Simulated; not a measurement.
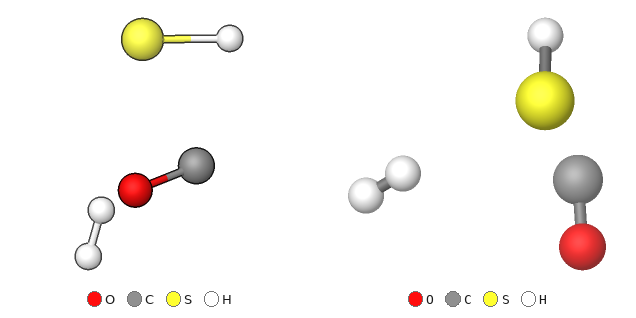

Two views of one molecule.

Charge −1, singlet. The computed structure is the end point of a PBE0-D4/def2-TZVPD optimisation. No frequency run is at hand to confirm it as a minimum.

Describe the molecule.

The species is CH₃OS⁻. Judged by distances it falls into 3 fragments: CO, HS, H2. This geometry has C1 symmetry.

The PBE0-D4/def2-TZVPD run behind this (6 atoms in its input) took 71 s on 2 threads of Arm Neoverse V2. The host was shared, and the program was a development build.
